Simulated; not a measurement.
## One crystal, many levels of theory: WS2 (layered bulk) (P6_3/mmc)

What gap does each level of theory give for WS2 (layered bulk) (P6_3/mmc), and in what time?

Main program and level: unnamed code; density functionals, hybrids and G0W0, plane waves, PAW.

## (1) The starting structure

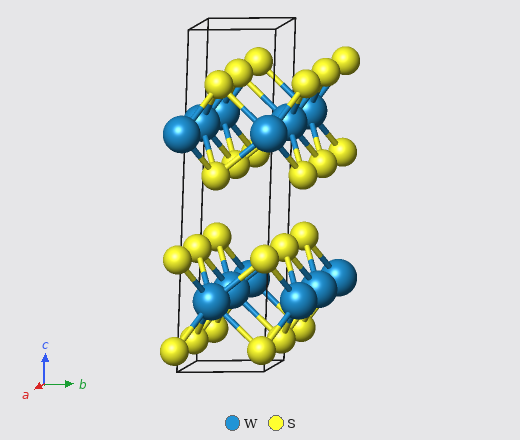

The cell as given, slightly off an axis (tungsten blue, sulfur yellow). 3×2×1 cells are drawn.

The structure was relaxed with PBEsol-D3(BJ). The runs that relaxed it are not among those shown. Spin-orbit coupling is left out unless a step names it.

The logs state that the PAW files were generated under PBE.

## (2) PBEsol on the 12×12×2 mesh

Levels along a band path and on the mesh show where this functional puts the band edges.

This step: DFT, PBEsol, plane waves, PAW; PAW set soft_1.

Input file input.yaml:

```yaml
crystal:
  lattice:
    - [3.1149875803, 0.0, 0.0]
    - [-1.5574937902, 2.697658377, 0.0]
    - [0.0, 0.0, 11.7767699793]
  atoms:
    - { symbol: W, position: [0.3333333333, 0.6666666667, 0.25] }
    - { symbol: S, position: [0.6666666667, 0.3333333333, 0.3835053407] }
    - { symbol: S, position: [0.6666666667, 0.3333333333, 0.1164946593] }
    - { symbol: W, position: [0.6666666667, 0.3333333333, 0.75] }
    - { symbol: S, position: [0.3333333333, 0.6666666667, 0.8835053407] }
    - { symbol: S, position: [0.3333333333, 0.6666666667, 0.6164946593] }
kpoints:
  mp_grid: { grid: [12, 12, 2] }
  band_path:
    path:
      - [[0.0, 0.0, 0.0], [0.5, 0.0, 0.0], [0.33333333, 0.33333333, 0.0], [0.0, 0.0, 0.0], [0.0, 0.0, 0.5], [0.5, 0.0, 0.5], [0.33333333, 0.33333333, 0.5], [0.0, 0.0, 0.5]]
      - [[0.5, 0.0, 0.5], [0.5, 0.0, 0.0]]
      - [[0.33333333, 0.33333333, 0.5], [0.33333333, 0.33333333, 0.0]]
    npoints: 10
hamiltonian:
  xc: pbesol
  pseudopotentials: { kind: paw, paw: { folder: soft_1 }, xc_functional: pbe }
scf:
  occupations: { method: fermi_dirac, width: 0.02 }
  n_extra_bands: 6
output:
  eigenvalues: true
  write_density: true
  write_potential: true
  elf: true
  volumetric_format: npy
```

Run with:

```console
$ dft run input.yaml --threads 3 --pin off --max-ram 92160MiB --backend cuda --events-out ev --progress --plain --runs-dir out --devices 1 --max-vram 13GiB
```

Numbers of over 12 decimals in the logs are rounded to 6 here.

The program printed:

```text
scf.n_extra_bands = 6 over 26 filled bands (N_el = 52.0): the run solves 32 bands
GPUs: using 1 of 1 available (devices: 1).
Engine: dft, x86_64-unknown-linux-gnu
Pseudopotentials: kind: paw
Pseudopotential: W, paw, valence charge 14, recommended cutoff 420 eV (normal), soft_1/W.paw
Pseudopotential: S, paw, valence charge 6, recommended cutoff 420 eV (normal), soft_1/S.paw
Functional definition: PBEsol
  exchange = pbesol_x
  correlation = pbesol_c
device memory: the entry about to start is reckoned to put 2.5 GiB on a device that reports 49.3 GiB free (of which the cap on the GPU budget leaves the run 13.0 GiB)
GPU FFT provider: cuFFT
GPU libraries: cuBLAS 13.8.2, cuFFT 12.4.0, cuSOLVER 12.3.4
Crystal: 6 atoms, lattice volume = 98.962 Å³
Basis set: ecut = 420 eV, 1923 PW (Γ)
Bands: 32, of which v1, the nominal top of the filled ones, is band 26 counted from 1 (25 counted from 0)
Symmetry: 24 space group operations
Space group: P63/mmc (ITA 194), of the structure as read, at distance tolerance 4.6e-5 Å
k-points: 38 of 288
Non-local potential: W, projectors of the file, l = 0: 3, l = 1: 2, l = 2: 2, l = 3: 1
Non-local potential: S, projectors of the file, l = 0: 2, l = 1: 2, l = 2: 1
PAW form: soft (Blöchl's): semilocal exchange-correlation on the pseudo side does not see the compensation charge
PAW frozen core: W, regenerated for the run's functional, and the local potential with it (the file was generated under x = pbe(κ = 0.804, μ = 0.219515), c = pbe(β = 0.066725))
PAW frozen core: S, regenerated for the run's functional, and the local potential with it (the file was generated under x = pbe(κ = 0.804, μ = 0.219515), c = pbe(β = 0.066725))
PAW one-centre angular grid: W, 590 points (default); XC on 64 Gauss nodes
PAW one-centre angular grid: S, 110 points (default); XC on 64 Gauss nodes
Initial density: superposition of atomic densities (chi_scale 0.1, normalization cell, long waves kept (reshape's long-wave potential 0.02 eV rms))
Initial wavefunctions: pseudopotential atomic-orbital guess
GPU buffer pool allocated for 46080 grid points (all kernels)
GPU transforms: local potential and band sums: pruned to the plane-wave sphere, on 24×24×80
Functional: x = pbesol(κ = 0.804, μ = 0.123457), c = pbesol(β = 0.046)
SCF iter   1: F=—  HF=-24061.087633 eV  |F-HF|=—  |Δ(HF+E_count)|=         —  Δρ=4.26e-2  dr2=3.56e0  ethr=3.10e-3  ⟨swp⟩=9.6  Hψ=7146  notcnv=0
preconditioner: auto → Resta (q_TF=auto, 2.451 Å⁻¹)  ε∞=7.6  [insulator: Δε(μ)=0.603 eV  Ē_g=8.707 eV  σ=0.020 eV  W_gap=1.00  n_scr=26 (ndim 8)  ℏωp=22.4 eV  f_vac=0.000  D(μ)=0.00/eV (n_scr^D=0)  ε∞_Penn≈7.6]
SCF iter   2: F=—  HF=-24060.362210 eV  |F-HF|=—  |Δ(HF+E_count)|=   7.25e-1  Δρ=2.47e-2  dr2=9.86e-1  ethr=3.10e-3  ⟨swp⟩=3.1  Hψ=2140  notcnv=0
SCF iter   3: F=—  HF=-24060.097966 eV  |F-HF|=—  |Δ(HF+E_count)|=   2.64e-1  Δρ=6.05e-3  dr2=6.61e-2  ethr=1.90e-3  ⟨swp⟩=2.9  Hψ=2153  notcnv=0
SCF iter   4: F=—  HF=-24060.088401 eV  |F-HF|=—  |Δ(HF+E_count)|=   9.57e-3  Δρ=2.68e-3  dr2=8.00e-3  ethr=1.27e-4  ⟨swp⟩=3.2  Hψ=2335  notcnv=0  defer=19
SCF iter   5: F=—  HF=-24060.088733 eV  |F-HF|=—  |Δ(HF+E_count)|=   3.32e-4  Δρ=5.72e-4  dr2=1.11e-3  ethr=1.54e-5  ⟨swp⟩=2.2  Hψ=2008  notcnv=0  defer=19
SCF iter   6: F=—  HF=-24060.088765 eV  |F-HF|=—  |Δ(HF+E_count)|=   3.15e-5  Δρ=1.88e-4  dr2=4.24e-5  ethr=2.13e-6  ⟨swp⟩=2.0  Hψ=1734  notcnv=0  defer=19
SCF iter   7: F=—  HF=-24060.088920 eV  |F-HF|=—  |Δ(HF+E_count)|=   1.56e-4  Δρ=4.38e-5  dr2=2.30e-6  ethr=8.16e-8  ⟨swp⟩=2.0  Hψ=1852  notcnv=0  defer=19
SCF iter   8: F=-24060.088923 eV  HF=-24060.088922 eV  |F-HF|=4.21e-8  |Δ(HF+E_count)|=   2.09e-6  Δρ=5.81e-6  dr2=3.50e-8  ethr=1.92e-10  ⟨swp⟩=5.8  Hψ=5504  notcnv=0
SCF 1 converged in 8 iterations: F = -24060.088923 eV  dr2 = 3.50e-8
[...]
device memory: the entry about to start is reckoned to put 1.7 GiB on a device that reports 48.6 GiB free (of which the cap on the GPU budget leaves the run 13.0 GiB)
NSCF: frozen V_eff on 93 k-points
SCF converged after 8 iterations
Free energy (F): -24060.088923 eV
Harris-Foulkes:  -24060.088922 eV  (|F-HF|=4.21e-8)
Internal energy: -24060.088923 eV  (E = F + TS)
E sigma→0 (E₀):  -24060.088923 eV
Fermi energy:    13.291425 eV
--- Per-component energies (eV) ---
  E_band       = -317.849736
  E_kinetic    = 1274.565357
  E_local      = -3030.853512  (includes V_loc(G=0)·N_el)
  E_nonlocal   = 94.007044
  E_hartree    = 1254.875592
  E_xc         = -887.800445
  E_vxc        = -797.859307  (∫ρ·V_xc dr)
  E_paw        = -19271.705682  (= ΣΔE_a)
  E_vpaw       = -367.460100  (= ΣTr[D̂ρ^β])
  E_aug_tail   = 0.000308  (compensation charges beyond the density's cutoff)
  E_ewald      = -3493.869098
  E_core_change = 0.691513  (= ΣΔE_core)
  E_smearing   = -0.000000  (= −TS)
  E_closure    = -0.000000  (closes the sum)
  Σ components = -24060.088923   (vs F -24060.088923, Δ=0.00e0)
--- Band table (eV; the first three rows and the last of 38) ---
  k-point 0: bands = [... 22 lower, 10.6946, 11.3822, 11.7139, 12.9788, 15.1831, 15.1831, 15.2008, 15.2008, ... 2 higher]
  k-point 1: bands = [... 22 lower, 10.6437, 10.6437, 12.6680, 12.6680, 15.1732, 15.1732, 15.1732, 15.1732, ... 2 higher]
  k-point 2: bands = [... 22 lower, 10.6763, 11.4146, 11.7946, 12.6787, 15.0501, 15.0977, 15.1030, 15.1701, ... 2 higher]
  k-point 37: bands = [... 22 lower, 9.6195, 9.6195, 12.1126, 12.1126, 14.2429, 14.2429, 15.2483, 15.2483, ... 2 higher]
```

Wall time 7.8 s (1 × NVIDIA H100 80GB HBM3 (shared by 6 runs) with 3 threads of AMD EPYC 7R13 (Zen 3), shared host); peak memory 0.91 GiB.

This step gave:

```yaml
filled_bands: 26
gap: 0.6610 eV
valence_top_at: Γ
conduction_bottom_at: k = (0.167, 0.167, 0.000)
least_direct_gap: 1.922 eV
```

Over mesh and path the gap is 0.661 eV, from k = Γ to k = (0.167, 0.167, 0.000). The least direct gap found is 1.922 eV, at k = (0.333, 0.333, 0.000).

## (3) PBEsol+SOC on the 12×12×2 mesh

This run has two-component orbitals with spin-orbit coupling.

This step: DFT, PBEsol with spin-orbit coupling, plane waves, PAW; PAW set soft_1.

Input file input.yaml:

```yaml
crystal:
  lattice:
    - [3.1149875803, 0.0, 0.0]
    - [-1.5574937902, 2.697658377, 0.0]
    - [0.0, 0.0, 11.7767699793]
  atoms:
    - { symbol: W, position: [0.3333333333, 0.6666666667, 0.25] }
    - { symbol: S, position: [0.6666666667, 0.3333333333, 0.3835053407] }
    - { symbol: S, position: [0.6666666667, 0.3333333333, 0.1164946593] }
    - { symbol: W, position: [0.6666666667, 0.3333333333, 0.75] }
    - { symbol: S, position: [0.3333333333, 0.6666666667, 0.8835053407] }
    - { symbol: S, position: [0.3333333333, 0.6666666667, 0.6164946593] }
kpoints:
  mp_grid: { grid: [12, 12, 2] }
  band_path:
    path:
      - [0.0, 0.0, 0.0]
      - [0.5, 0.0, 0.0]
      - [0.33333333, 0.33333333, 0.0]
      - [0.0, 0.0, 0.5]
      - [0.5, 0.0, 0.5]
      - [0.33333333, 0.33333333, 0.5]
      - [0.1666666667, 0.1666666667, 0.0]
    npoints: 1
hamiltonian:
  xc: pbesol
  pseudopotentials: { kind: paw_fr, paw: { folder: soft_1 }, xc_functional: pbe }
scf:
  occupations: { method: fermi_dirac, width: 0.02 }
  n_extra_bands: 12
magnetization:
  noncollinear: true
  spin_orbit: true
output:
  eigenvalues: true
```

The program printed:

```text
[...]
GPUs: using 1 of 1 available (devices: 1).
[...]
non-collinear run that drives no moment, with spin-orbit: no starting moment large enough to seed its density (crystal.atoms[].spin), no starting occupations that ask for one, no magnetisation constraint and no magnetic field, so the semilocal B_xc is pinned to zero
[...]
GPU FFT provider: cuFFT
GPU libraries: cuBLAS 13.8.2, cuFFT 12.4.0, cuSOLVER 12.3.4
Crystal: 6 atoms, lattice volume = 98.962 Å³
Basis set: ecut = 420 eV, 1923 PW (Γ)
Bands: 64, of which v1, the nominal top of the filled ones, is band 52 counted from 1 (51 counted from 0)
Symmetry: 24 space group operations + 24 with time reversal
[...]
k-points: 38 of 288
Projection manifold: j_resolved (fully-relativistic pseudo-atomic orbitals)
[...]
GPU buffer pool allocated for 46080 grid points (all kernels)
[...]
site 1: m = (+0.0000, +0.0000, +0.0000) μB, |m| = 0.0000 μB  (R = 0.99 Å)
  site 2: m = (+0.0000, +0.0000, +0.0000) μB, |m| = 0.0000 μB  (R = 0.99 Å)
  site 3: m = (+0.0000, +0.0000, +0.0000) μB, |m| = 0.0000 μB  (R = 0.99 Å)
  site 4: m = (+0.0000, +0.0000, +0.0000) μB, |m| = 0.0000 μB  (R = 0.99 Å)
  site 5: m = (+0.0000, +0.0000, +0.0000) μB, |m| = 0.0000 μB  (R = 0.99 Å)
Free energy (F): -24108.362961 eV
[...]
Internal energy: -24108.362961 eV  (E = F + TS)
E sigma→0 (E₀):  -24108.362961 eV
Fermi energy:    13.294067 eV
[...]
--- Band table (eV; the first three rows and the last of 38) ---
  k-point 0: bands = [... 48 lower, 11.7031, 11.7031, 12.9998, 12.9998, 15.0545, 15.0545, 15.1193, 15.1193, ... 8 higher]
  k-point 1: bands = [... 48 lower, 12.6849, 12.6849, 12.6849, 12.6849, 15.1146, 15.1146, 15.1146, 15.1146, ... 8 higher]
  k-point 2: bands = [... 48 lower, 11.7870, 11.7870, 12.6985, 12.6985, 14.9718, 14.9718, 14.9835, 14.9835, ... 8 higher]
  k-point 37: bands = [... 48 lower, 11.9230, 11.9230, 12.3139, 12.3139, 14.1883, 14.1883, 14.2369, 14.2369, ... 8 higher]
[key lines of the parts left out:]
SCF converged after 9 iterations
Magnetization: |M| = 0.0000 μB,  M = (+0.0000, +0.0000, +0.0000) μB
```

Wall time 15 s (1 × NVIDIA H100 80GB HBM3 (shared by 6 runs) with 3 threads); peak memory 0.93 GiB; 27 s of CPU time.

This step gave:

| Property | Result |
| --- | --- |
| gap | 0.6244 eV |
| valence top at | Γ |
| conduction bottom at | k = (0.167, 0.167, 0.000) |
| least direct gap | 1.710 eV |

Over mesh and listed points the gap is 0.624 eV, from k = Γ to k = (0.167, 0.167, 0.000). The least direct gap found is 1.710 eV, at k = (0.333, 0.333, 0.000). PBEsol+SOC against PBEsol: 0.624 − 0.661 = −0.037 eV, with the same mesh, set of files (read in its fully relativistic form for the spin-orbit run) and cutoff, and both edges at the same k points. The spin-orbit run sees mesh and listed points alone, so its gap is an upper bound: the coupling can move an edge off these points, and the change over the zone, its sign included where it is small, is not known.

## (4) HSE06 on the 6×6×2 mesh

HSE06 mixes in a quarter of exact exchange at short range.

This step: DFT, HSE06, plane waves, PAW; PAW set soft_1.

input.yaml, the sections that differ from step 3:

```yaml
kpoints:
  mp_grid: { grid: [6, 6, 2] }
  band_path:
    path:
      - [0.0, 0.0, 0.0]
      - [0.5, 0.0, 0.0]
      - [0.33333333, 0.33333333, 0.0]
      - [0.0, 0.0, 0.5]
      - [0.5, 0.0, 0.5]
      - [0.33333333, 0.33333333, 0.5]
      - [0.1666666667, 0.1666666667, 0.0]
    npoints: 1
hamiltonian:
  xc: hse06
  pseudopotentials: { kind: paw, paw: { folder: soft_1 } }
scf:
  occupations: { method: fixed }
  n_extra_bands: 6
# crystal, output: as in step 3
# magnetization: removed
```

The program printed:

```text
[...]
GPUs: using 1 of 1 available (devices: 1).
[...]
davidson cushion auto → on  (no smearing: the cushion is to keep the highest requested band from converging to the state above it; pin scf.eigensolver.cushion to override)
[...]
GPU FFT provider: cuFFT
GPU libraries: cuBLAS 13.8.2, cuFFT 12.4.0, cuSOLVER 12.3.4
Crystal: 6 atoms, lattice volume = 98.962 Å³
Basis set: ecut = 420 eV, 1923 PW (Γ)
[...]
Fermi energy:    12.783999 eV
[...]
--- Band table (eV; the first three rows and the last of 14) ---
  k-point 0: bands = [... 22 lower, 10.2327, 11.0743, 11.2069, 12.7840, 15.6008, 15.6008, 15.6940, 15.6940, ... 2 higher]
  k-point 1: bands = [... 22 lower, 10.1740, 10.1740, 12.4105, 12.4105, 15.6480, 15.6480, 15.6480, 15.6480, ... 2 higher]
  k-point 2: bands = [... 22 lower, 9.9411, 11.0362, 11.0810, 11.6338, 14.8277, 15.1786, 15.5640, 15.6165, ... 2 higher]
  k-point 13: bands = [... 22 lower, 8.9168, 8.9168, 11.8793, 11.8793, 14.5356, 14.5356, 15.8103, 15.8103, ... 2 higher]
[key lines of the parts left out:]
Free energy (F): -24388.716846 eV
```

The job ended after 16 s (1 × NVIDIA H100 80GB HBM3 (shared by 6 runs) with 3 threads; peak memory 1.3 GiB; 26 s of CPU time).

This step gave:

```yaml
gap: 1.201 eV
valence_top_at: Γ
conduction_bottom_at: k = (0.167, 0.167, 0.000)
least_direct_gap: 2.447 eV
exact_exchange_fraction: 0.25
```

Over mesh and listed points the gap is 1.201 eV, from k = Γ to k = (0.167, 0.167, 0.000). The least direct gap found is 2.447 eV, at k = (0.333, 0.333, 0.000). HSE06 against PBEsol: 1.201 − 0.661 = +0.540 eV. The runs also differ in mesh (12×12×2 and 6×6×2), so how much of this comes from the functional alone is not known.

## (5) G0W0@PBEsol, 9×9×2 mesh, 412 empty bands, screening to 150 eV, PAW set soft_1 files

G0W0 replaces the xc potential by a self-energy built once from the orbitals of the start. Levels are corrected in the window of bands that the input names, at points of the mesh.

This step: G0W0 on PBEsol, plane waves, PAW; PAW set soft_1.

Input file input.yaml:

```yaml
crystal:
  lattice:
    - [3.1149875803, 0.0, 0.0]
    - [-1.5574937902, 2.697658377, 0.0]
    - [0.0, 0.0, 11.7767699793]
  atoms:
    - { symbol: W, position: [0.3333333333, 0.6666666667, 0.25] }
    - { symbol: S, position: [0.6666666667, 0.3333333333, 0.3835053407] }
    - { symbol: S, position: [0.6666666667, 0.3333333333, 0.1164946593] }
    - { symbol: W, position: [0.6666666667, 0.3333333333, 0.75] }
    - { symbol: S, position: [0.3333333333, 0.6666666667, 0.8835053407] }
    - { symbol: S, position: [0.3333333333, 0.6666666667, 0.6164946593] }
kpoints:
  mp_grid: { grid: [9, 9, 2] }
hamiltonian:
  xc: pbesol
  pseudopotentials: { kind: paw, paw: { folder: soft_1 }, xc_functional: pbe }
scf:
  occupations: { method: fixed }
gw:
  n_empty_bands: 412
  ecut_chi: 150.0
  qp_bands: [v2, c2]
  qp_kpoints: band_edges
  screening: { model: contour_deformation }
```

The program printed:

```text
GPUs: using 1 of 1 available (devices: 1).
[...]
GPU FFT provider: cuFFT
GPU libraries: cuBLAS 13.8.2, cuFFT 12.4.0, cuSOLVER 12.3.4
Crystal: 6 atoms, lattice volume = 98.962 Å³
Basis set: ecut = 420 eV, 1923 PW (Γ)
Bands: 32, of which v1, the nominal top of the filled ones, is band 26 counted from 1 (25 counted from 0)
Symmetry: 24 space group operations
[...]
k-points: 24 of 162
[...]
1    28     15.1732   -13.7851    -4.3176   -18.4029  0.7621    15.4748    15.4735  root
[...]
23    25     12.1127   -18.6383     0.4146   -18.0790  0.7668    11.9679    11.9681  root
    23    26     12.1127   -18.6383     0.4146   -18.0790  0.7668    11.9679    11.9681  root
    23    27     14.2429   -15.8637    -3.9480   -20.1359  0.7652    14.5682    14.5671  root
    23    28     14.2429   -15.8637    -3.9480   -20.1359  0.7652    14.5682    14.5671  root
[key lines of the parts left out:]
SCF converged after 8 iterations
Free energy (F): -24060.088632 eV
Fermi energy:    12.978758 eV
```

Elapsed: 99 s, on 1 × NVIDIA H100 80GB HBM3 (shared by 6 runs) with 3 threads; peak memory 2.3 GiB.

This step gave:

```
bands summed                                    : 438
RPA ε∞ on this mesh (eigenvalues)               : 7.809, 14.15, 14.15
plane waves in the screening matrix             : 413
G0W0 gap over the corrected points              : 1.197 eV
k of the valence top                            : 0, 0, 0
k of the conduction bottom                      : 0.1111, 0.2222, 0
starting gap on the mesh                        : 0.7871 eV
Z at the valence top                            : 0.7634
Z at the conduction bottom                      : 0.7732
least direct G0W0 gap over the corrected points : 2.383 eV
```

Over 14 of 24 irreducible mesh points the G0W0 gap is 1.197 eV, from k = Γ to k = (0.111, 0.222, 0.000). The PBEsol gap of this run on the mesh is 0.787 eV. The two states that bound the G0W0 gap lie that far apart at the start, so the correction of the gap is 1.197 − 0.787 = +0.410 eV.

(Part 1 of 2 ends here.)

[Paths, hosts, dates, memory and timing lines, banners, echoed tables and standing remarks are left out of the program output.]

[Logs are printed without paths, hosts, clocks, repeated set-up lines and the standing remarks that a program may print on its own settings, such as how far it seeks lower states.]

[Runs of the session that timed out or met a known fault of the program may be left out.]

[Cells called generated may have been cut or substituted from an entry of the Crystallography Open Database or the Materials Project.]

[Hosts, paths, dates, database ids (printed as entryN), source tags and the programs' standing remarks are cut or masked in the printed files.]

[Where an RPA ε∞ is given, it is that of the G0W0 mesh and is not shown converged in it. Names of k-points follow the symmetry that the program found, which can be lower than the space group named. Band edges on a path are those of the sampled points; other points can move an edge, and change direct to indirect where valleys lie close.]

[Hybrid gaps are those of their k-mesh and are not shown converged in it.]
